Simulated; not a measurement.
# Electron bands of 2H-VS₂ monolayer by spin

2H-VS₂ monolayer; a = 3.172 Å in the plane. Computed with PBE+U (a plane-wave cutoff of 420 eV and 18 × 18 × 1 k-points). The cell of 3 atoms carries a moment of 1.00 μB. Zero is the Fermi level, the same for both spins.

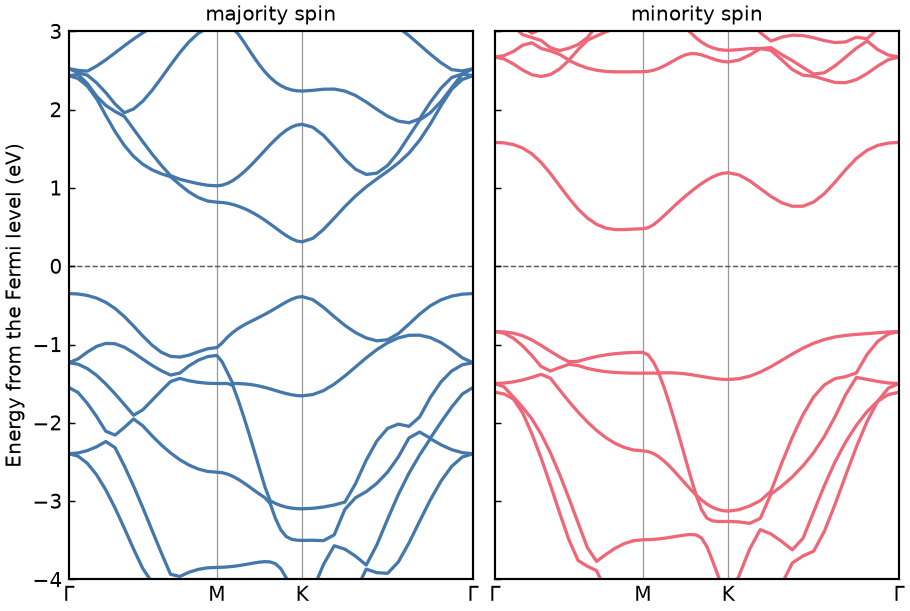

The majority spin has a gap of 0.66 eV at the Fermi level on these lines, from −0.35 to 0.31 eV. The minority spin has a gap of 1.30 eV at the Fermi level on these lines, from −0.83 to 0.47 eV. The bands are those of this one magnetic state; whether another order of the moments lies lower isn't tested here.

The run (SCF, bands and DOS, PBE+U-D4, spin-polarised, VS2, 3 atoms, k-mesh 18×18×1, cutoff 420 eV) took 9.1 min on 2 threads of Arm Neoverse N1, shared host.
